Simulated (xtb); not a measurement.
# Run report: C$_{7}$H$_{5}$FO$_{2}$Ru, geometry relaxation (part 1 of 5)

System: C$_{7}$H$_{5}$FO$_{2}$Ru (RuCp(CO)2F), SMILES [O+]#[C-]->[Ru+]1234([F])(<-[C-]#[O+])<-[cH]5[cH]->1[cH]->2[cH-]->3[cH]->45.
Method: GFN2-xTB (xtb 6.7.1 later snapshot).

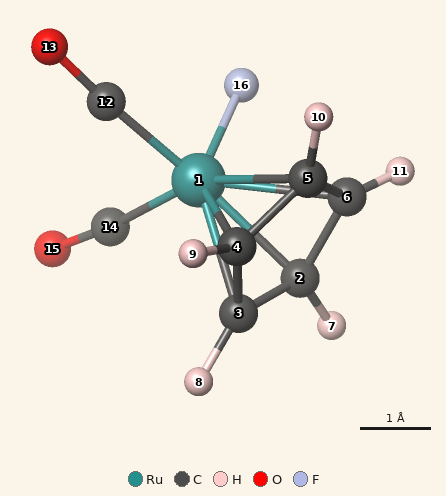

**Figure 1.** The structure as given in the input (ball-and-stick view, seen at a tilt; atoms are numbered from 1 in the order of the input). Sticks mark near contacts.

Results in brief:

```csv
quantity,value
outcome,converged
electrons treated,60
total energy,−33.619550 hartree
dispersion energy,−0.015588 hartree
basis functions,55
HOMO,−10.49 eV
LUMO,−7.92 eV
zero-point energy,0.097539 hartree
dipole moment,6.65 D
"wavenumbers, lowest and highest",15 and 3082 cm⁻¹
hardware,"1 thread of Arm Neoverse N1, 16 GiB of memory available, shared host"
wall time,1.9 s
peak memory,0.074 GiB
```

Remarks:

Settings noted for this run: method = gfn2-xtb; task = optfreq; opt_level = vtight; x = {}; partner = base.

The input (geom.xyz):
```
16

Ru    -0.065580    -0.080550    -0.731880
C     -1.153810     0.071050     0.981610
C     -0.261790     1.043710     1.103930
C      0.947940     0.336220     1.097630
C      0.721690    -1.076830     1.144190
C     -0.621440    -1.254090     1.036040
H     -2.291200     0.289920     1.209610
H     -0.246050     2.170590     1.331800
H      2.018340     0.835610     1.254060
H      1.609820    -1.845530     1.161600
H     -1.184090    -2.037630     1.108300
C      1.351900    -0.090090    -1.916750
O      2.383730    -0.165690    -2.614240
C     -0.821010     1.229260    -1.832610
O     -1.257770     1.991680    -2.609710
F     -0.854070    -1.549330    -1.678490
```

Command:
```bash
xtb geom.xyz --ohess vtight > out.txt 2> xtb.err
```

Output:
```
* xtb version 6.7.1
   ID    Z sym.   atoms
    1   44 Ru     1
    2    6 C      2-6, 12, 14
    3    1 H      7-11
    4    8 O      13, 15
    5    9 F      16

           -------------------------------------------------
          |                Calculation Setup                |
           -------------------------------------------------

          program call               : xtb geom.xyz --ohess vtight
          coordinate file            : geom.xyz
          omp threads                :                     1

           -------------------------------------------------
          |                 G F N 2 - x T B                 |
           -------------------------------------------------

      * Hamiltonian:
        H0-scaling (s, p, d)           1.850000    2.230000    2.230000
        zeta-weighting                 0.500000
      * Dispersion:
        s8                             2.700000
        a1                             0.520000
        a2                             5.000000
        s9                             5.000000
      * Repulsion:
        kExp                           1.500000    1.000000
        rExp                           1.000000
      * Coulomb:
        alpha                          2.000000
        third order                    shell-resolved
        anisotropic                    true
        a3                             3.000000
        a5                             4.000000
        cn-shift                       1.200000
        cn-exp                         4.000000
        max-rad                        5.000000

          ...................................................
          :                      SETUP                      :
          :.................................................:
          :  # basis functions                  55          :
          :  # atomic orbitals                  54          :
          :  # shells                           28          :
          :  # electrons                        60          :
          :  max. iterations                   250          :
          :  Hamiltonian                  GFN2-xTB          :
          :  restarted?                      false          :
          :  GBSA solvation                  false          :
          :  PC potential                    false          :
          :  electronic temp.          300.0000000     K    :
          :  accuracy                    1.0000000          :
          :  -> integral cutoff          0.2500000E+02      :
          :  -> integral neglect         0.1000000E-07      :
          :  -> SCF convergence          0.1000000E-05 Eh   :
          :  -> wf. convergence          0.1000000E-03 e    :
          :  Broyden damping             0.4000000          :
          :  net charge                          0          :
          :  unpaired electrons                  0          :
          ...................................................

 iter      E             dE          RMSdq      gap      omega  full diag
   1    -32.0678830 -0.320679E+02  0.128E+01    2.93       0.0  T
   2    -27.0958760  0.497201E+01  0.191E+01    0.48       1.0  T
   3    -33.1514868 -0.605561E+01  0.722E+00    2.65       1.0  T
   4    -33.7314537 -0.579967E+00  0.426E+00    3.02       1.0  T
   5    -33.8967856 -0.165332E+00  0.200E+00    2.66       1.0  T
   6    -33.9215070 -0.247214E-01  0.724E-01    2.36       1.0  T
   7    -33.9233537 -0.184674E-02  0.235E-01    2.44       1.0  T
   8    -33.9231877  0.165989E-03  0.212E-01    2.44       1.0  T
   9    -33.9235374 -0.349641E-03  0.641E-02    2.48       1.0  T
  10    -33.9235430 -0.561762E-05  0.369E-02    2.49       1.0  T
  11    -33.9235497 -0.675492E-05  0.135E-02    2.48       1.8  T
  12    -33.9235508 -0.107347E-05  0.532E-03    2.48       4.7  T
  13    -33.9235509 -0.105586E-06  0.345E-03    2.48       7.3  T
  14    -33.9235510 -0.365399E-07  0.225E-03    2.48      11.1  T
  15    -33.9235510 -0.346529E-07  0.963E-04    2.48      26.0  T
  16    -33.9235510 -0.303012E-08  0.704E-04    2.48      35.5  T

   *** convergence criteria satisfied after 16 iterations ***

         #    Occupation            Energy/Eh            Energy/eV
      -------------------------------------------------------------
         1        2.0000           -0.7851985             -21.3663
       ...           ...                  ...                  ...
        24        2.0000           -0.4513914             -12.2830
        25        2.0000           -0.4474460             -12.1756
        26        2.0000           -0.4443183             -12.0905
        27        2.0000           -0.4361156             -11.8673
        28        2.0000           -0.4194778             -11.4146
        29        2.0000           -0.4050049             -11.0207
        30        2.0000           -0.3909640             -10.6387 (HOMO)
        31                         -0.2998439              -8.1592 (LUMO)
        32                         -0.2876315              -7.8269
        33                         -0.2846749              -7.7464
        34                         -0.2796417              -7.6094
        35                         -0.2658831              -7.2350
       ...                                ...                  ...
        54                          2.0113622              54.7320
      -------------------------------------------------------------
                  HL-Gap            0.0911202 Eh            2.4795 eV
             Fermi-level           -0.3454039 Eh           -9.3989 eV

 SCC (total)                   0 d,  0 h,  0 min,  0.024 sec
 SCC setup                      ...        0 min,  0.000 sec (  0.578%)
 Dispersion                     ...        0 min,  0.000 sec (  0.488%)
 classical contributions        ...        0 min,  0.000 sec (  0.079%)
 integral evaluation            ...        0 min,  0.003 sec ( 11.362%)
 iterations                     ...        0 min,  0.015 sec ( 60.980%)
 molecular gradient             ...        0 min,  0.006 sec ( 25.859%)
 printout                       ...        0 min,  0.000 sec (  0.581%)

         :::::::::::::::::::::::::::::::::::::::::::::::::::::
         ::                     SUMMARY                     ::
         :::::::::::::::::::::::::::::::::::::::::::::::::::::
         :: total energy             -33.541118672011 Eh    ::
         :: gradient norm              0.370018815541 Eh/a0 ::
         :: HOMO-LUMO gap              2.479505514423 eV    ::
         ::.................................................::
         :: SCC energy               -33.923476149290 Eh    ::
         :: -> isotropic ES            0.044820439018 Eh    ::
         :: -> anisotropic ES          0.002039601043 Eh    ::
         :: -> anisotropic XC          0.009679851717 Eh    ::
         :: -> dispersion             -0.015783549815 Eh    ::
         :: repulsion energy           0.382357477279 Eh    ::
         :: add. restraining           0.000000000000 Eh    ::
         :: total charge               0.000000000000 e     ::
         :::::::::::::::::::::::::::::::::::::::::::::::::::::

      -----------------------------------------------------------
     |                   =====================                   |
     |                        A N C O P T                        |
     |                   =====================                   |
     |               Approximate Normal Coordinate               |
     |                Rational Function Optimizer                |
      -----------------------------------------------------------

          ...................................................
          :                      SETUP                      :
          :.................................................:
          :   optimization level         verytight          :
          :   max. optcycles                   320          :
          :   ANC micro-cycles                  20          :
          :   degrees of freedom                42          :
          :.................................................:
          :   RF solver                   davidson          :
          :   write xtbopt.log                true          :
          :   linear?                        false          :
          :   energy convergence         0.1000000E-06 Eh   :
          :   grad. convergence          0.2000000E-03 Eh/α :
          :   maximum RF displ.          1.0000000          :
          :   Hlow (freq-cutoff)         0.1000000E-01      :
          :   Hmax (freq-cutoff)         5.0000000          :
          :   S6 in model hess.         20.0000000          :
          ...................................................

generating ANC from exact Hessian ...
Using Lindh-Hessian (1995)
 Shifting diagonal of input Hessian by    9.3749333440677259E-003
 Lowest  eigenvalues of input Hessian
    0.000000    0.000000    0.000000    0.000000    0.000000    0.000000
    0.010000    0.010134    0.013711    0.015483    0.017745    0.022327
    0.025897    0.028600    0.028845    0.034023    0.046652    0.050061
 Highest eigenvalues
    1.701515    1.727800    1.938151    1.945137    2.060572    2.238863

........................................................................
.............................. CYCLE    1 ..............................
........................................................................

 iter      E             dE          RMSdq      gap      omega  full diag
   1    -33.9235510 -0.339236E+02  0.319E-04    2.48       0.0  T
   2    -33.9235510  0.869442E-08  0.719E-04    2.48      34.8  T
   3    -33.9235510 -0.987233E-08  0.139E-04    2.48     179.8  T
     SCC iter.                  ...        0 min,  0.003 sec
     gradient                   ...        0 min,  0.006 sec
 * total energy  :   -33.5411187 Eh     change       -0.2446420E-08 Eh
   gradient norm :     0.3700255 Eh/α   predicted     0.0000000E+00 (-100.00%)
   displ. norm   :     0.3135371 α      lambda       -0.9770179E-01
   maximum displ.:     0.1496442 α      in ANC's #35, #30, #39, ...

........................................................................
.............................. CYCLE    2 ..............................
........................................................................

 iter      E             dE          RMSdq      gap      omega  full diag
   1    -33.9773943 -0.339774E+02  0.128E+00    2.75       0.0  T
   2    -33.8555667  0.121828E+00  0.267E+00    2.27       1.0  T
   3    -33.9961713 -0.140605E+00  0.559E-01    2.74       1.0  T
   4    -33.9991300 -0.295878E-02  0.260E-01    2.70       1.0  T
   5    -33.9992235 -0.934600E-04  0.154E-01    2.70       1.0  T
   6    -33.9992670 -0.435178E-04  0.616E-02    2.68       1.0  T
   7    -33.9993101 -0.430666E-04  0.252E-02    2.69       1.0  T
   8    -33.9993162 -0.609105E-05  0.673E-03    2.69       3.7  T
   9    -33.9993161  0.333061E-07  0.494E-03    2.69       5.1  T
  10    -33.9993163 -0.127987E-06  0.233E-03    2.69      10.7  T
  11    -33.9993163 -0.338677E-07  0.628E-04    2.69      39.8  T
  12    -33.9993163 -0.212222E-08  0.384E-04    2.69      65.1  T
     SCC iter.                  ...        0 min,  0.010 sec
     gradient                   ...        0 min,  0.006 sec
 * total energy  :   -33.6059999 Eh     change       -0.6488119E-01 Eh
   gradient norm :     0.1163141 Eh/α   predicted    -0.5365320E-01 ( -17.31%)
   displ. norm   :     0.2952225 α      lambda       -0.2098018E-01
   maximum displ.:     0.1253971 α      in ANC's #1, #20, #6, ...

........................................................................
.............................. CYCLE    3 ..............................
........................................................................

 iter      E             dE          RMSdq      gap      omega  full diag
   1    -34.0236553 -0.340237E+02  0.749E-01    2.64       0.0  T
   2    -34.0119649  0.116904E-01  0.894E-01    2.67       1.0  T
   3    -34.0217756 -0.981074E-02  0.566E-01    2.66       1.0  T
   4    -34.0267070 -0.493140E-02  0.170E-01    2.66       1.0  T
   5    -34.0266814  0.255953E-04  0.115E-01    2.66       1.0  T
   6    -34.0267463 -0.648730E-04  0.261E-02    2.66       1.0  T
   7    -34.0267488 -0.251763E-05  0.990E-03    2.66       2.5  T
   8    -34.0267499 -0.106535E-05  0.406E-03    2.66       6.2  T
   9    -34.0267500 -0.513598E-07  0.235E-03    2.66      10.6  T
  10    -34.0267500 -0.206527E-07  0.811E-04    2.66      30.8  T
  11    -34.0267500 -0.414903E-08  0.280E-04    2.66      89.3  T
     SCC iter.                  ...        0 min,  0.010 sec
     gradient                   ...        0 min,  0.006 sec
 * total energy  :   -33.6160928 Eh     change       -0.1009289E-01 Eh
   gradient norm :     0.0546223 Eh/α   predicted    -0.1140436E-01 (  12.99%)
   displ. norm   :     0.3479206 α      lambda       -0.6680566E-02
   maximum displ.:     0.1614788 α      in ANC's #1, #7, #8, ...

........................................................................
.............................. CYCLE    4 ..............................
........................................................................

 iter      E             dE          RMSdq      gap      omega  full diag
   1    -34.0154869 -0.340155E+02  0.721E-01    2.53       0.0  T
   2    -34.0156821 -0.195127E-03  0.411E-01    2.53       1.0  T
   3    -34.0157762 -0.941707E-04  0.248E-01    2.54       1.0  T
   4    -34.0157406  0.356750E-04  0.155E-01    2.53       1.0  T
   5    -34.0157677 -0.271417E-04  0.507E-02    2.54       1.0  T
   6    -34.0158131 -0.454028E-04  0.225E-02    2.54       1.1  T
   7    -34.0158177 -0.461342E-05  0.835E-03    2.54       3.0  T
   8    -34.0158178 -0.100607E-06  0.367E-03    2.54       6.8  T
   9    -34.0158178 -0.523165E-08  0.218E-03    2.54      11.5  T
  10    -34.0158178 -0.153886E-07  0.337E-04    2.54      74.2  T
  11    -34.0158178 -0.448814E-09  0.203E-04    2.54     123.1  T
     SCC iter.                  ...        0 min,  0.010 sec
     gradient                   ...        0 min,  0.006 sec
 * total energy  :   -33.6170695 Eh     change       -0.9767311E-03 Eh
   gradient norm :     0.0373812 Eh/α   predicted    -0.3744616E-02 ( 283.38%)
   displ. norm   :     0.2506531 α      lambda       -0.4694100E-02
   maximum displ.:     0.1941621 α      in ANC's #1, #7, #6, ...

........................................................................
.............................. CYCLE    5 ..............................
........................................................................

 iter      E             dE          RMSdq      gap      omega  full diag
   1    -34.0120791 -0.340121E+02  0.485E-01    2.57       0.0  T
   2    -34.0119472  0.131867E-03  0.324E-01    2.57       1.0  T
   3    -34.0109193  0.102798E-02  0.316E-01    2.58       1.0  T
   4    -34.0107663  0.152979E-03  0.308E-01    2.57       1.0  T
   5    -34.0122557 -0.148946E-02  0.223E-02    2.57       1.1  T
   6    -34.0122574 -0.171089E-05  0.996E-03    2.57       2.5  T
   7    -34.0122575 -0.638033E-07  0.508E-03    2.57       4.9  T
   8    -34.0122576 -0.449495E-07  0.219E-03    2.57      11.4  T
   9    -34.0122576 -0.131027E-07  0.505E-04    2.57      49.5  T
  10    -34.0122576 -0.115207E-08  0.262E-04    2.57      95.5  T
     SCC iter.                  ...        0 min,  0.009 sec
     gradient                   ...        0 min,  0.006 sec
 * total energy  :   -33.6191442 Eh     change       -0.2074678E-02 Eh
   gradient norm :     0.0190897 Eh/α   predicted    -0.2494506E-02 (  20.24%)
   displ. norm   :     0.1062781 α      lambda       -0.5724938E-03
   maximum displ.:     0.0611519 α      in ANC's #2, #5, #7, ...

........................................................................
.............................. CYCLE    6 ..............................
........................................................................
```
